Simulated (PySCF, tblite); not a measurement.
# C6H8B2F2: geometry, infrared bands and NMR shifts

What infrared bands and NMR shifts should C6H8B2F2 (`BC/C(C)=C/C#CB(F)F`) show?

The runs use tblite 0.8.0 and PySCF 2.14.0, with density-fitted response routines of our own; the level of theory stands in each step. All values are computed, except where a source is named. Atoms are numbered from 0 throughout.

## Step 1: The molecule as given

18 atoms, charge 0, multiplicity 1; geometry from: force field or distance geometry start.

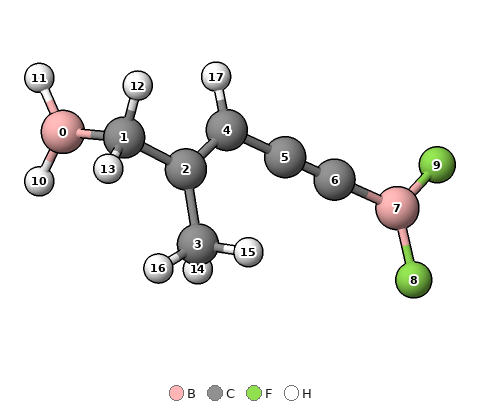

The starting geometry (boron pink, carbon grey, fluorine green, hydrogen white), atoms numbered.

## Step 2: Relaxing the molecule with GFN2-xTB

The job: settings as JSON, then the geometry in Å.

```
{"job": {"kind": "relax", "xc": "GFN2-xTB", "basis": "xTB"}, "charge": 0, "multiplicity": 1}
B     -2.888800     0.906700    -0.345600
C     -2.237100    -0.062100     0.712500
C     -0.755100    -0.252700     0.432500
C     -0.313000    -1.448500    -0.363600
C      0.114300     0.671500     0.865800
C      1.527400     0.569800     0.609300
C      2.717200     0.486200     0.401100
B      4.228300     0.373800     0.144000
F      4.746800    -0.765800    -0.590600
F      5.106400     1.426500     0.563100
H     -2.890500     0.625900    -1.493800
H     -3.400400     1.917500     0.008700
H     -2.381100     0.346900     1.754500
H     -2.759200    -1.041400     0.678400
H      0.206700    -1.122700    -1.277900
H      0.376100    -2.068000     0.273300
H     -1.171700    -2.088000    -0.649000
H     -0.235100     1.530700     1.412100
```

Command:

```console
$ OMP_NUM_THREADS=1 python probes_run.py task.json out
```

One launch serves the whole session: the jobs run in the order shown.

Standard output:

```text
step      E/eV     max force
  0    -784.86613    3.427
  1    -785.17178    3.745
  2    -785.30237    3.584
  3    -785.45796    0.773
  4    -785.48854    0.533
  5    -785.50797    0.338
  6    -785.51162    0.201
  7    -785.51608    0.148
  8    -785.51774    0.110
  9    -785.51929    0.083
 10    -785.52037    0.100
 11    -785.52157    0.090
 12    -785.52251    0.085
 13    -785.52323    0.060
 14    -785.52378    0.053
 15    -785.52434    0.053
 16    -785.52502    0.073
 17    -785.52587    0.084
 18    -785.52689    0.071
 19    -785.52805    0.075
 20    -785.52931    0.087
 21    -785.53060    0.096
 22    -785.53174    0.087
 23    -785.53255    0.065
 24    -785.53305    0.061
 25    -785.53345    0.067
 26    -785.53396    0.071
 27    -785.53462    0.065
 28    -785.53528    0.061
 29    -785.53576    0.057
 30    -785.53609    0.048
 31    -785.53634    0.043
 32    -785.53656    0.036
 33    -785.53680    0.042
 34    -785.53707    0.045
 35    -785.53739    0.041
 36    -785.53775    0.048
 37    -785.53818    0.057
 38    -785.53879    0.066
 39    -785.53969    0.090
 40    -785.54085    0.089
 41    -785.54208    0.085
 42    -785.54326    0.080
 43    -785.54444    0.086
 44    -785.54564    0.091
 45    -785.54669    0.081
 46    -785.54743    0.058
 47    -785.54801    0.068
 48    -785.54865    0.078
 49    -785.54928    0.103
 50    -785.55004    0.063
 51    -785.55075    0.059
 52    -785.55154    0.066
 53    -785.55231    0.073
 54    -785.55328    0.067
 55    -785.55390    0.049
 56    -785.55430    0.056
 57    -785.55466    0.055
 58    -785.55510    0.054
 59    -785.55546    0.041
 60    -785.55572    0.040
 61    -785.55596    0.040
 62    -785.55632    0.051
 63    -785.55704    0.061
 64    -785.55764    0.068
 65    -785.55819    0.063
 66    -785.55864    0.051
 67    -785.55917    0.049
 68    -785.55979    0.054
 69    -785.56044    0.071
 70    -785.56113    0.080
 71    -785.56213    0.101
 72    -785.56265    0.150
 73    -785.56503    0.137
 74    -785.56699    0.134
 75    -785.57122    0.164
 76    -785.57290    0.165
 77    -785.57589    0.123
 78    -785.57785    0.327
 79    -785.58178    0.106
 80    -785.58323    0.083
 81    -785.58544    0.159
 82    -785.58748    0.168
 83    -785.59174    0.097
 84    -785.59279    0.095
 85    -785.59467    0.109
 86    -785.59820    0.182
 87    -785.60037    0.192
 88    -785.60436    0.189
 89    -785.60695    0.138
 90    -785.60974    0.147
 91    -785.61066    0.117
 92    -785.61189    0.092
 93    -785.61277    0.069
 94    -785.61320    0.058
 95    -785.61385    0.039
 96    -785.61418    0.034
 97    -785.61434    0.028
 98    -785.61445    0.027
 99    -785.61457    0.024
100    -785.61476    0.026
101    -785.61493    0.032
102    -785.61511    0.031
103    -785.61523    0.030
104    -785.61532    0.034
105    -785.61543    0.026
106    -785.61559    0.026
107    -785.61568    0.039
108    -785.61573    0.026
109    -785.61578    0.021
110    -785.61586    0.016
111    -785.61590    0.016
112    -785.61595    0.013
113    -785.61600    0.014
114    -785.61604    0.015
115    -785.61608    0.015
116    -785.61611    0.014
117    -785.61615    0.013
118    -785.61619    0.012
119    -785.61624    0.014
120    -785.61628    0.017
121    -785.61632    0.020
122    -785.61635    0.021
123    -785.61639    0.021
124    -785.61646    0.022
125    -785.61658    0.027
126    -785.61674    0.022
127    -785.61692    0.020
128    -785.61705    0.016
129    -785.61710    0.020
130    -785.61715    0.016
131    -785.61717    0.016
132    -785.61722    0.016
133    -785.61724    0.014
134    -785.61728    0.016
135    -785.61730    0.014
136    -785.61734    0.014
137    -785.61738    0.018
138    -785.61744    0.020
139    -785.61752    0.021
140    -785.61760    0.022
141    -785.61772    0.028
142    -785.61787    0.033
143    -785.61804    0.032
144    -785.61817    0.021
145    -785.61823    0.022
146    -785.61825    0.009
```

Step by step: (not every step is listed)

```csv
step,energy from step 0 (eV),largest force (eV/Å)
0,0.0000,3.4265
1,-0.3057,3.7453
2,-0.4362,3.5844
3,-0.5918,0.7732
4,-0.6224,0.5330
5,-0.6418,0.3378
6,-0.6455,0.2013
7,-0.6499,0.1485
8,-0.6516,0.1100
21,-0.6645,0.0964
34,-0.6709,0.0455
47,-0.6819,0.0682
60,-0.6896,0.0397
73,-0.6989,0.1374
86,-0.7321,0.1822
99,-0.7484,0.0237
112,-0.7498,0.0125
125,-0.7505,0.0266
138,-0.7513,0.0205
141,-0.7516,0.0278
142,-0.7517,0.0331
143,-0.7519,0.0318
144,-0.7520,0.0206
145,-0.7521,0.0218
146,-0.7521,0.0093
```

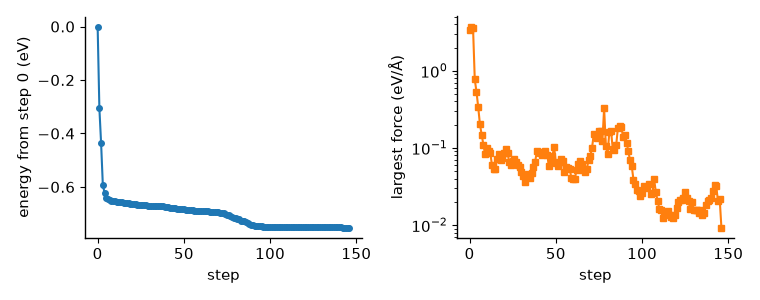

Energy and largest force along the relaxation.

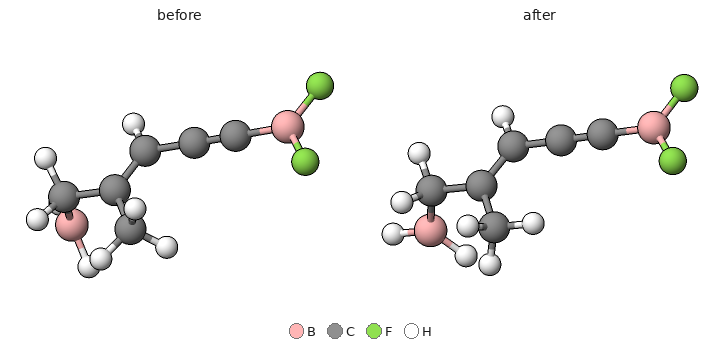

Before and after, at one scale.

Close pairs (by a distance rule), those that changed most:

```csv
bond,before (Å),after (Å),change (Å)
B7–F8,1.452,1.325,-0.127
B7–F9,1.433,1.323,-0.110
C4–C5,1.440,1.399,-0.041
C6–B7,1.537,1.500,-0.037
C1–H12,1.129,1.094,-0.035
C3–H15,1.124,1.091,-0.034
C1–C2,1.520,1.493,-0.027
C3–H16,1.108,1.089,-0.019
```

The end geometry stands in the next job.

## Step 3: Infrared spectrum with GFN2-xTB

The job: settings as JSON, then the geometry in Å.

```
{"job": {"kind": "ir", "xc": "GFN2-xTB", "basis": "xTB"}, "charge": 0, "multiplicity": 1}
B     -3.015700     0.660424    -0.393216
C     -2.152340     0.048691     0.774186
C     -0.706598    -0.159019     0.464336
C     -0.377663    -1.347755    -0.377043
C      0.233067     0.695473     0.901383
C      1.596974     0.570495     0.615746
C      2.785327     0.480736     0.382778
B      4.248449     0.354258     0.079491
F      4.740305    -0.616164    -0.676778
F      5.159569     1.196528     0.539811
H     -2.555267     0.871433    -1.445629
H     -4.139953     0.900989    -0.184349
H     -2.262177     0.680538     1.660189
H     -2.605856    -0.911700     1.042974
H      0.670482    -1.349567    -0.663569
H     -0.590370    -2.264770     0.173923
H     -0.998231    -1.351511    -1.272190
H     -0.038776     1.547237     1.512982
```

Standard output:

```text
mode    cm-1     km/mol
  1      28.9      0.17
  2      50.8      0.22
  3      52.0      0.08
  4      78.5      0.25
  5     113.2      1.82
  6     129.6      0.60
  7     140.8      1.93
  8     167.9      1.04
  9     243.8      0.14
 10     290.4      4.84
 11     338.4      1.09
 12     379.6      7.17
 13     444.5      7.71
 14     453.4      0.62
 15     493.2      6.93
 16     527.0    115.26
 17     530.8     13.15
 18     592.7      1.93
 19     698.1      0.55
 20     780.5      1.16
 21     818.1      8.92
 22     862.0    186.91
 23     901.8     21.52
 24     955.5     34.27
 25    1010.9     22.53
 26    1032.0      1.71
 27    1069.7    120.41
 28    1113.9    160.71
 29    1187.0     31.69
 30    1200.3     81.76
 31    1232.3    400.27
 32    1245.9     58.18
 33    1305.6    338.54
 34    1349.9    476.42
 35    1399.5     17.95
 36    1429.4     19.01
 37    1467.7      7.86
 38    1473.1      8.37
 39    1655.5    161.77
 40    2271.0    574.13
 41    2649.4    107.18
 42    2688.3    124.55
 43    2930.2     22.81
 44    2963.2     28.61
 45    2994.6     23.38
 46    3019.6     22.29
 47    3039.5     28.54
 48    3057.2     14.86
```

Which atoms move in the most intense modes:

```csv
cm⁻¹,km/mol,atoms
862,186.9,"H10 28 %, B0 24 %, H11 23 %, C1 12 %"
1114,160.7,"H13 25 %, H17 22 %, H12 14 %"
1232,400.3,"B7 72 %, F9 14 %, F8 13 %"
1306,338.5,"C2 31 %, H17 27 %, B7 17 %"
1350,476.4,"B7 35 %, C4 14 %, C2 13 %, C6 11 %"
1656,161.8,"C2 51 %, C4 41 %"
2271,574.1,"C5 52 %, C6 47 %"
2688,124.5,"H10 51 %, H11 38 %, B0 11 %"
```

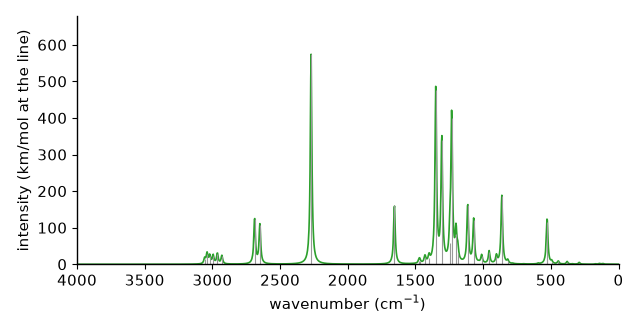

The infrared spectrum from these modes, unscaled. Lines are broadened to a width of 14 cm⁻¹ (Lorentzian).

## Step 4: Shielding tensors: PBE0/pcSseg-1

The job, as its differences from that of step 3:

```diff
@@ -1,2 +1,2 @@
-{"job": {"kind": "ir", "xc": "GFN2-xTB", "basis": "xTB"}, "charge": 0, "multiplicity": 1}
+{"job": {"kind": "nmr", "xc": "PBE0", "basis": "pcSseg-1"}, "charge": 0, "multiplicity": 1}
 B     -3.015700     0.660424    -0.393216
```

Method: GIAO PBE0/pcSseg-1 NMR shielding, non-relativistic, gas phase.

Standard output:

```text
coarse grid: 15824 points
cycle   1  E = -482.1225306782  dE =  1.243e+00  |g| = 7.034e-01  |ddm| = 4.390e+00
cycle   2  E = -482.0896916635  dE =  3.284e-02  |g| = 8.940e-01  |ddm| = 9.846e-01
cycle   3  E = -482.2157836107  dE = -1.261e-01  |g| = 8.876e-02  |ddm| = 4.739e-01
cycle   4  E = -482.2170936953  dE = -1.310e-03  |g| = 4.542e-02  |ddm| = 1.172e-01
cycle   5  E = -482.2174627578  dE = -3.691e-04  |g| = 2.813e-02  |ddm| = 5.358e-02
cycle   6  E = -482.2176541089  dE = -1.914e-04  |g| = 1.967e-03  |ddm| = 2.028e-02
cycle   7  E = -482.2176549903  dE = -8.814e-07  |g| = 6.227e-04  |ddm| = 2.392e-03
final grid: 155848 points
cycle   8  E = -482.2842924432  dE = -7.506e-05  |g| = 7.381e-03  |ddm| = 7.678e-02
cycle   9  E = -482.2842887425  dE =  3.701e-06  |g| = 8.252e-03  |ddm| = 1.496e-02
cycle  10  E = -482.2843050113  dE = -1.627e-05  |g| = 2.090e-03  |ddm| = 8.319e-03
cycle  11  E = -482.2843061633  dE = -1.152e-06  |g| = 4.035e-04  |ddm| = 2.104e-03
cycle  12  E = -482.2843061854  dE = -2.209e-08  |g| = 2.624e-04  |ddm| = 4.638e-04
cycle  13  E = -482.2843062025  dE = -1.708e-08  |g| = 5.741e-05  |ddm| = 2.437e-04
cycle  14  E = -482.2843062033  dE = -7.973e-10  |g| = 1.147e-05  |ddm| = 5.514e-05
converged SCF energy = -482.2843062033

GIAO shielding tensors (ppm)
atom      isotropic    diamagn.    paramagn.     s11        s22        s33       span
  0 B        9.516     191.692    -182.176    -63.056    -36.506    128.110    191.166
  1 C      138.007     251.780    -113.773    112.350    148.797    152.873     40.523
  2 C        5.996     264.299    -258.304   -121.678    -22.069    161.734    283.412
  3 C      161.854     249.476     -87.622    145.320    157.387    182.855     37.535
  4 C       79.673     262.389    -182.716     -8.171    105.540    141.651    149.822
  5 C       76.383     255.148    -178.765    -26.750     -7.142    263.042    289.792
  6 C       91.760     263.117    -171.357     15.726     48.664    210.890    195.164
  7 B       83.491     196.216    -112.725     71.988     86.794     91.691     19.703
  8 F      247.098     469.556    -222.458     78.351    298.102    364.841    286.490
  9 F      248.628     463.800    -215.172     79.404    299.162    367.319    287.916
 10 H       23.921      29.213      -5.292     14.964     27.890     28.910     13.946
 11 H       23.774      28.741      -4.968     16.679     26.626     28.016     11.338
 12 H       28.795      30.372      -1.577     23.779     29.463     33.143      9.364
 13 H       29.248      29.549      -0.301     24.183     29.571     33.989      9.807
 14 H       28.477      32.194      -3.717     23.446     28.648     33.336      9.890
 15 H       29.870      30.247      -0.377     26.331     27.603     35.677      9.346
 16 H       29.801      31.291      -1.490     26.251     27.977     35.174      8.923
 17 H       26.231      32.755      -6.523     22.472     26.617     29.605      7.132
```

It took 70 s on 1 thread of Arm Neoverse N1, shared host; peak memory 0.93 GiB.

Shifts follow as δ = σ(reference) − σ, with reference shieldings (ppm) from runs at the same level and on the same kind of geometry: 1H TMS 31.72, 13C TMS 186.9, 19F CFCl3 170.9, 11B BF3·OEt2 100.1. The references are single molecules in the gas phase, so shifts against H2O, NH3, PH3, H3PO4 or CFCl3 are not on the usual liquid scales and can be off by tens of ppm. Atoms listed in one row are averaged.

```csv
atoms,environment,σ (ppm),δ (ppm),δ scaled to CDCl3
C2,fully substituted alkene carbon,6.0,180.9,174.7
C5,alkyne carbon,76.4,110.5,106.0
C4,alkene CH,79.7,107.3,102.8
C6,alkyne carbon,91.8,95.2,91.0
C1,allylic sp3 CH2 bonded to B,138.0,48.9,45.8
C3,allylic methyl carbon,161.9,25.1,22.6
"H10, H11",hydrogen on a boron bonded to C,23.85,7.87,–
H17,hydrogen on an alkene CH,26.23,5.49,5.28
"H12, H13",hydrogen on an allylic sp3 CH2 bonded to B,29.02,2.70,2.65
"H14, H15, H16",hydrogen on an allylic methyl carbon,29.38,2.33,2.31
B0,"boron bonded to C, 2 H",9.5,90.6,–
B7,"boron bonded to C, 2 F",83.5,16.6,–
"F8, F9",fluorine bonded to B,247.9,-76.9,–
```

The scaled column applies a straight-line fit of computed shieldings to shifts measured in CDCl3, and one for carbons that bear F (root-mean-square error 0.16 ppm for H, 1.9 ppm for C).

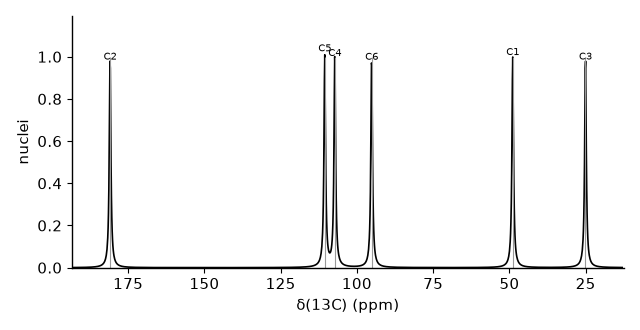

13C lines at the computed shifts, without couplings. Lines are broadened to a width of 0.62 ppm (Lorentzian).

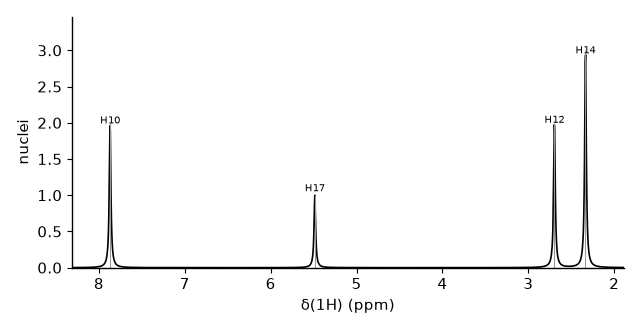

1H lines at the computed shifts, without couplings. Lines are broadened to a width of 0.02 ppm (Lorentzian).

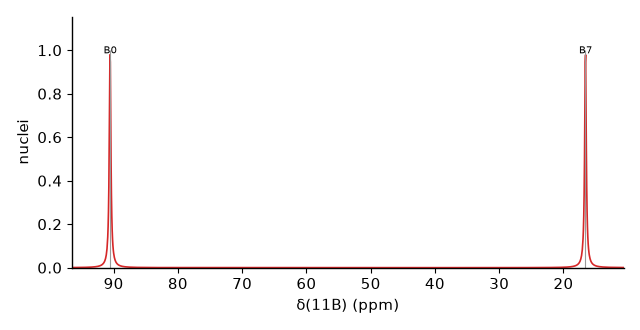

11B lines at the computed shifts, without couplings. Lines are broadened to a width of 0.30 ppm (Lorentzian).

Charges from the same density, by scheme (e):

```csv
atoms,Mulliken,IAO,Hirshfeld,ESP fit
B0,0.19,0.09,0.18,0.49
C1,-0.36,-0.42,-0.13,-0.38
C2,-0.34,0.10,0.05,0.40
C3,-0.14,-0.43,-0.11,-0.47
C4,-0.16,-0.22,-0.06,-0.58
C5,0.13,0.04,0.00,0.32
C6,-0.25,-0.25,-0.15,-0.61
B7,0.65,0.70,0.30,0.91
"F8, F9",-0.29,-0.32,-0.15,-0.33
```

ESP fit charges:

B0 0.49; C1 -0.38; C2 0.40; C3 -0.47; C4 -0.58; C5 0.32; C6 -0.61; B7 0.91; F8 -0.33; F9 -0.33; H10 -0.16; H11 -0.17; H12 0.10; H13 0.11; H14 0.15; H15 0.14; H16 0.14; H17 0.25

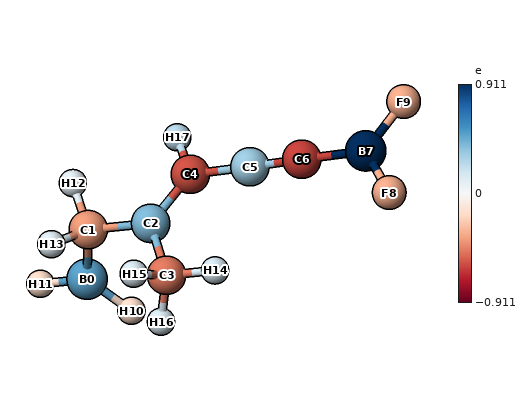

ESP fit charges, as colours on the atoms.

Mayer bond orders: B0–C1 0.97, C1–C2 1.06, C2–C3 1.09, C2–C4 1.74, C4–C5 1.20, C5–C6 2.31, C6–B7 1.09, B7–F8 1.12, B7–F9 1.13.

## Step 5: Outcome

| quantity | value |
| --- | --- |
| strongest single infrared mode (GFN2-xTB) | 2271 cm⁻¹, 574 km/mol |
| zero-point energy (GFN2-xTB) | 78.4 kcal/mol |
| 13C shifts against TMS (PBE0/pcSseg-1) | 180.9, 110.5, 107.3, 95.2, 48.9, 25.1 ppm |
| 1H shifts against TMS (PBE0/pcSseg-1, means over atoms taken as alike) | 7.87, 5.49, 2.70, 2.33 ppm |
| 11B shifts against BF3·OEt2 (PBE0/pcSseg-1) | 90.6, 16.6 ppm |
| 19F shifts against CFCl3 (PBE0/pcSseg-1, means over atoms taken as alike) | -76.9 ppm |

**Reading.** Relaxing lowered the energy by 0.752 eV in 146 steps; the close pair that moved most is B7–F8, from 1.452 to 1.325 Å. All 48 modes are real, so the xTB geometry is a minimum. The strongest single mode, at 2271 cm⁻¹, moves mainly C5 and C6. Unscaled tight-binding wavenumbers are off by several per cent, some by more. Its intensities can rank the bands wrongly.
